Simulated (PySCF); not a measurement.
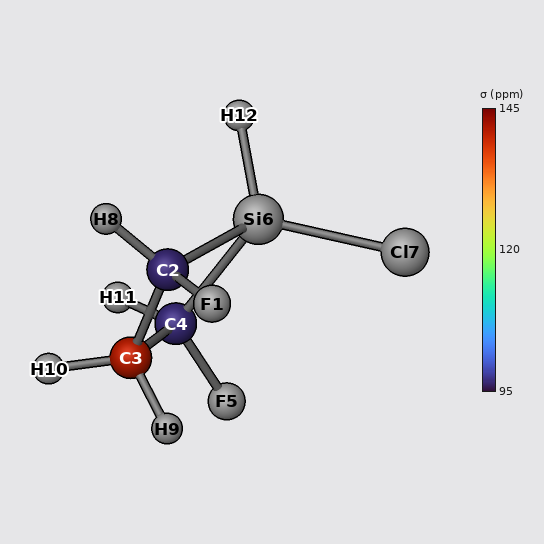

Atoms are coloured by their isotropic NMR shieldings (C only, the others grey). Computed geometry: GFN2-xTB optimisation. No frequency run is at hand to confirm it as a minimum. Method: GIAO PBE0/pcSseg-1 NMR shielding, non-relativistic, gas phase (PySCF 2.14.0).

Give the isotropic NMR shieldings of the C atoms atom by atom.

| atom | σ (ppm) |
| --- | --- |
| C2 | 96.7 |
| C3 | 140.9 |
| C4 | 96.8 |

The geometry is semi-empirical. Around Si such bond lengths and angles can be off by a tenth of an ångström or more and by several degrees, and values that hang on the shape move with them.

The PBE0/pcSseg-1 NMR shielding run behind this (12 atoms in its input) took 24 s of wall time on one thread of Arm Neoverse V2, with a peak memory of 0.73 GiB. The host was shared with other jobs.
